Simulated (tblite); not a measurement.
# Run report: C$_{6}$H$_{10}$O$_{3}$Si, geometry relaxation (part 1 of 2)

C$_{6}$H$_{10}$O$_{3}$Si, computed with GFN2-xTB geometry optimisation, gas phase (tblite 0.8.0).

It belongs to a series of runs on one base structure; here: H on C replaced by OCHO.

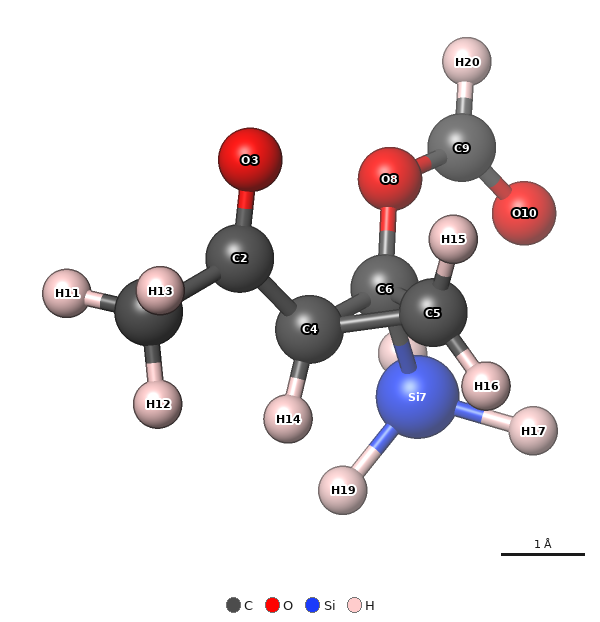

Figure 1. The structure as given in the input (ball-and-stick view, seen at an oblique angle; atoms are numbered from 1 in the order of the input). Bond lengths as drawn: C–C 1.46 to 1.54 Å, C–H 1.09 to 1.12 Å, C–O 1.21 to 1.39 Å, C–Si 1.88 Å and H–Si 1.46 to 1.48 Å.

**The input**
```
{"job": {"kind": "relax", "xc": "GFN2-xTB", "basis": "xTB"}, "charge": 0, "multiplicity": 1}
C      3.059800    -0.161500    -1.019100
C      1.686400    -0.680600    -0.637300
O      1.473900    -1.851200    -0.838700
C      0.742400     0.251700    -0.026500
C      0.190900    -0.278400     1.313100
C     -0.722900    -0.008800     0.122600
Si    -1.735600     1.568900     0.286400
O     -1.333500    -1.135400    -0.385400
C     -2.702000    -1.303600    -0.211900
O     -3.441500    -0.482400     0.394100
H      3.170200    -0.074100    -2.108500
H      3.199100     0.875400    -0.607700
H      3.831100    -0.770000    -0.506000
H      1.136100     1.288900     0.100500
H      0.391400    -1.341200     1.517500
H      0.155200     0.406300     2.178900
H     -2.182500     1.654100     1.689900
H     -2.881400     1.545400    -0.622300
H     -0.840400     2.692200    -0.034600
H     -3.201600    -2.185100    -0.607600
```

The first line tells a small driver script what to run in tblite; the rest is the geometry in Å.

Run on 1 CPU thread, shared host.

Command:
```bash
OMP_NUM_THREADS=1 python <driver script> task.json out
```

**Output**
```
step      E/eV     max force
  0    -865.70484    3.839
  1    -866.07939    3.917
  2    -866.24393    1.237
  3    -866.31494    0.677
  4    -866.38342    0.584
  5    -866.42174    0.721
  6    -866.46337    0.666
  7    -866.48217    0.581
  8    -866.49626    0.223
  9    -866.50763    0.258
 10    -866.51793    0.236
 11    -866.52393    0.176
 12    -866.52857    0.143
 13    -866.53242    0.151
 14    -866.53616    0.133
 15    -866.53957    0.137
 16    -866.54283    0.152
 17    -866.54612    0.156
 18    -866.54934    0.160
 19    -866.55222    0.131
 20    -866.55491    0.135
 21    -866.55789    0.135
 22    -866.56169    0.154
 23    -866.56632    0.193
 24    -866.57079    0.173
 25    -866.57441    0.130
 26    -866.57743    0.115
 27    -866.58043    0.122
 28    -866.58388    0.141
 29    -866.58748    0.154
 30    -866.59093    0.138
 31    -866.59415    0.133
 32    -866.59702    0.120
 33    -866.59914    0.105
 34    -866.60053    0.091
 35    -866.60159    0.063
 36    -866.60269    0.082
 37    -866.60387    0.096
 38    -866.60505    0.077
 39    -866.60613    0.067
 40    -866.60725    0.082
 41    -866.60876    0.102
 42    -866.61116    0.142
 43    -866.61496    0.192
 44    -866.62033    0.205
 45    -866.62678    0.208
 46    -866.63154    0.269
 47    -866.63382    0.369
 48    -866.63839    0.368
 49    -866.64225    0.196
 50    -866.64778    0.119
 51    -866.65484    0.350
 52    -866.65975    0.131
 53    -866.66475    0.147
 54    -866.67008    0.181
 55    -866.67423    0.191
 56    -866.68018    0.228
 57    -866.68492    0.268
 58    -866.69029    0.241
 59    -866.69738    0.346
 60    -866.70225    0.303
 61    -866.70707    0.200
 62    -866.71013    0.261
 63    -866.71181    0.362
 64    -866.71503    0.121
 65    -866.71692    0.127
 66    -866.71857    0.114
 67    -866.71990    0.097
 68    -866.72142    0.105
 69    -866.72342    0.093
 70    -866.72585    0.096
 71    -866.72762    0.099
 72    -866.72888    0.155
 73    -866.73050    0.092
 74    -866.73277    0.126
 75    -866.73472    0.128
 76    -866.73619    0.119
 77    -866.73730    0.094
 78    -866.73856    0.100
 79    -866.74005    0.144
 80    -866.74158    0.175
 81    -866.74261    0.157
 82    -866.74436    0.110
 83    -866.74582    0.081
 84    -866.74725    0.088
 85    -866.74794    0.086
 86    -866.74877    0.081
 87    -866.74989    0.094
 88    -866.75124    0.097
 89    -866.75303    0.159
 90    -866.75410    0.116
 91    -866.75496    0.061
 92    -866.75544    0.046
 93    -866.75594    0.053
 94    -866.75629    0.047
 95    -866.75671    0.050
 96    -866.75715    0.069
 97    -866.75760    0.068
 98    -866.75795    0.054
 99    -866.75826    0.043
100    -866.75858    0.037
101    -866.75889    0.048
102    -866.75918    0.045
103    -866.75951    0.050
104    -866.75993    0.048
105    -866.76037    0.053
106    -866.76070    0.044
107    -866.76092    0.040
108    -866.76108    0.023
109    -866.76118    0.021
110    -866.76124    0.014
111    -866.76128    0.019
112    -866.76134    0.020
113    -866.76141    0.027
114    -866.76150    0.026
115    -866.76156    0.015
116    -866.76159    0.013
117    -866.76163    0.016
118    -866.76167    0.017
119    -866.76171    0.023
120    -866.76175    0.028
121    -866.76181    0.032
122    -866.76190    0.030
123    -866.76201    0.025
124    -866.76211    0.018
125    -866.76218    0.021
126    -866.76224    0.020
127    -866.76232    0.025
128    -866.76244    0.029
129    -866.76261    0.033
130    -866.76280    0.037
131    -866.76299    0.039
132    -866.76318    0.037
133    -866.76333    0.020
134    -866.76344    0.020
135    -866.76351    0.020
136    -866.76357    0.022
137    -866.76363    0.018
138    -866.76367    0.017
139    -866.76371    0.011
140    -866.76374    0.010
141    -866.76377    0.009
```

**Trajectory as extended XYZ (Å, eV, eV/Å), 11 of the 142 frames kept, from step=0 to step=141**
```
20
Properties=species:S:1:pos:R:3:forces:R:3 step=0 energy=-865.70484
C     3.0598   -0.1615   -1.0191    0.3840   1.8070   1.0310
C     1.6864   -0.6806   -0.6373    0.9760  -0.6670  -0.9090
O     1.4739   -1.8512   -0.8387   -0.6430  -0.4100   0.1270
C     0.7424    0.2517   -0.0265    0.8340   0.2710   1.2990
C     0.1909   -0.2784    1.3131   -0.2700   0.1600  -0.2730
C    -0.7229   -0.0088    0.1226   -0.0330   0.6500   1.5270
Si   -1.7356    1.5689    0.2864   -1.2140   0.3450   0.2790
O    -1.3335   -1.1354   -0.3854   -2.9380  -1.4680  -0.7420
C    -2.7020   -1.3036   -0.2119   -0.0290   3.3210   1.9260
O    -3.4415   -0.4824    0.3941    2.6920  -2.1800  -1.6210
H     3.1702   -0.0741   -2.1085    0.1070  -0.4870   0.4970
H     3.1991    0.8754   -0.6077   -0.0920  -0.7100  -0.4020
H     3.8311   -0.7700   -0.5060   -0.4540   0.0730  -0.8390
H     1.1361    1.2889    0.1005   -0.6930  -0.7640  -0.6200
H     0.3914   -1.3412    1.5175   -0.1110   0.6840   0.0050
H     0.1552    0.4063    2.1789    0.1440  -0.6070  -0.6210
H    -2.1825    1.6541    1.6899    0.1420   0.0470  -0.2610
H    -2.8814    1.5454   -0.6223    0.3100   0.3000  -0.1160
H    -0.8404    2.6922   -0.0346   -0.0110  -0.0900   0.0120
H    -3.2016   -2.1851   -0.6076    0.9010  -0.2760  -0.3010
20
Properties=species:S:1:pos:R:3:forces:R:3 step=14 energy=-866.53616
C     3.0382   -0.1338   -0.9969   -0.0260   0.0270   0.0150
C     1.6889   -0.7385   -0.6613   -0.0180  -0.0390   0.0350
O     1.4406   -1.8990   -0.8822   -0.0650   0.1030   0.0230
C     0.7610    0.1984    0.0332   -0.0700   0.0200  -0.0500
C     0.1736   -0.2854    1.3390   -0.0440  -0.0040   0.0510
C    -0.7336    0.0173    0.1952    0.0270   0.0340  -0.0920
Si   -1.8623    1.5584    0.3128    0.0040  -0.0300   0.0000
O    -1.3259   -1.1169   -0.4223   -0.0220  -0.0580   0.0160
C    -2.5982   -1.2427   -0.1848    0.0910  -0.0290  -0.0270
O    -3.2729   -0.4650    0.4453   -0.0150  -0.0110  -0.0060
H     3.1588   -0.1153   -2.0791    0.0160  -0.0270   0.0320
H     3.1535    0.8728   -0.6045   -0.0250  -0.0380  -0.0320
H     3.8186   -0.7712   -0.5817   -0.0440  -0.0040  -0.0920
H     1.0492    1.2409   -0.0144    0.1130  -0.0340   0.0610
H     0.3365   -1.3284    1.5654    0.0430  -0.0760  -0.0050
H     0.1797    0.3618    2.1989    0.0310   0.1110   0.0450
H    -2.2481    1.7015    1.7102   -0.1000  -0.0290  -0.0610
H    -2.8592    1.6774   -0.7418    0.0300  -0.0390   0.0140
H    -0.9039    2.6396    0.0074    0.0410   0.0680   0.0540
H    -2.9995   -2.1612   -0.6414    0.0340   0.0550   0.0200
20
Properties=species:S:1:pos:R:3:forces:R:3 step=28 energy=-866.58388
C     2.9985   -0.1789   -1.0508   -0.0020   0.0220   0.0250
C     1.6517   -0.7393   -0.6579   -0.0970   0.0460   0.0200
O     1.3302   -1.8779   -0.8910    0.0200  -0.0290   0.0180
C     0.7949    0.2258    0.0842   -0.0440   0.0420   0.0600
C     0.1850   -0.2490    1.3845   -0.0350   0.0100  -0.0030
C    -0.7013    0.0666    0.2192   -0.0420   0.0110   0.1340
Si   -1.8804    1.5729    0.3175    0.0840  -0.0470  -0.0110
O    -1.2581   -1.0739   -0.4218    0.0330   0.0280   0.0870
C    -2.5249   -1.2449   -0.2010    0.0320  -0.0340  -0.0100
O    -3.2453   -0.4991    0.4162    0.0280   0.0040  -0.0540
H     3.0800   -0.1526   -2.1342    0.0050  -0.0290  -0.0350
H     3.1457    0.8169   -0.6507    0.0680   0.0720  -0.0270
H     3.7745   -0.8374   -0.6711    0.0510  -0.0700  -0.0500
H     1.1412    1.2511    0.0756    0.0030   0.0020  -0.0470
H     0.3418   -1.2929    1.6287   -0.0410   0.0720  -0.0300
H     0.1984    0.4247    2.2303   -0.0100  -0.0570  -0.0620
H    -2.4981    1.6479    1.6313    0.0320   0.0230   0.0060
H    -2.7581    1.6432   -0.8448    0.0840   0.0310   0.0070
H    -0.9099    2.6870    0.1911   -0.0950  -0.0240   0.0250
H    -2.8710   -2.1795   -0.6586   -0.0750  -0.0740  -0.0540
20
Properties=species:S:1:pos:R:3:forces:R:3 step=42 energy=-866.61116
C     2.9744   -0.2008   -1.1018   -0.0540  -0.0240   0.0150
C     1.6325   -0.7184   -0.6231    0.0140   0.0330  -0.0090
O     1.2989   -1.8625   -0.8159    0.0230   0.0050   0.0450
C     0.7972    0.2587    0.1299    0.0250  -0.0280  -0.0190
C     0.1954   -0.2179    1.4339    0.1350   0.0280   0.0290
C    -0.6984    0.0731    0.2799    0.0000  -0.0570   0.0050
Si   -1.8869    1.5600    0.3315   -0.0860   0.1120   0.0150
O    -1.2105   -1.0971   -0.3401    0.0060  -0.0380  -0.0930
C    -2.4897   -1.2636   -0.2393   -0.0780   0.0560  -0.0360
O    -3.2617   -0.4931    0.2801    0.0090  -0.0280  -0.0650
H     2.9770   -0.1848   -2.1924    0.0100   0.0010   0.0850
H     3.2079    0.7892   -0.7223   -0.0420  -0.0190  -0.0130
H     3.7386   -0.9075   -0.7778   -0.0130   0.0530  -0.0810
H     1.1269    1.2890    0.1027    0.0530  -0.0330  -0.0420
H     0.3677   -1.2576    1.6738   -0.0190  -0.0040   0.0250
H     0.2060    0.4573    2.2718   -0.0010   0.0430   0.0870
H    -2.5982    1.6148    1.5986   -0.0120  -0.0350  -0.0080
H    -2.6200    1.6621   -0.9247    0.0210   0.0060   0.0280
H    -0.9619    2.7186    0.3430    0.0160  -0.0840  -0.0140
H    -2.8003   -2.2087   -0.7107   -0.0070   0.0130   0.0460
20
Properties=species:S:1:pos:R:3:forces:R:3 step=56 energy=-866.68018
C     2.8260   -0.2430   -1.2365   -0.0900   0.0130   0.0180
C     1.6259   -0.7662   -0.4720    0.0100  -0.0160   0.0180
O     1.3720   -1.9458   -0.4048    0.1250   0.0180  -0.0530
C     0.8094    0.2693    0.2151   -0.0010  -0.0310  -0.0150
C     0.2661   -0.1176    1.5730    0.0900   0.0270  -0.0310
C    -0.6832    0.0486    0.4380    0.0310  -0.0580   0.0090
Si   -1.9175    1.5151    0.3751    0.2090  -0.0320  -0.0840
O    -1.1524   -1.1906   -0.0801   -0.1460   0.0840  -0.0320
C    -2.3969   -1.2360   -0.4214   -0.0320   0.0710  -0.0080
O    -3.2001   -0.3333   -0.3359    0.1460  -0.1590   0.0230
H     2.5524   -0.1461   -2.2894    0.0460  -0.0380   0.0970
H     3.1538    0.7282   -0.8725   -0.0410  -0.0630   0.0010
H     3.6384   -0.9627   -1.1508   -0.0520   0.0260  -0.1000
H     1.1358    1.2875    0.0471   -0.1250   0.0150   0.0940
H     0.5022   -1.1333    1.8698   -0.0860   0.0930   0.0300
H     0.2750    0.6142    2.3664   -0.0150  -0.0010  -0.0460
H    -2.8830    1.4060    1.4602    0.0500   0.0440  -0.0420
H    -2.3043    1.8406   -0.9914   -0.0080   0.0340   0.0110
H    -0.9665    2.6024    0.7261   -0.0840  -0.0050   0.0970
H    -2.6582   -2.2266   -0.8190   -0.0280  -0.0230   0.0110
```

The GFN2-xTB geometry optimisation behind this (20 atoms in its input) took 2.1 s of wall time on one thread of Arm Neoverse N1, with a peak memory of 0.18 GiB. The machine was shared, so the time is rough.
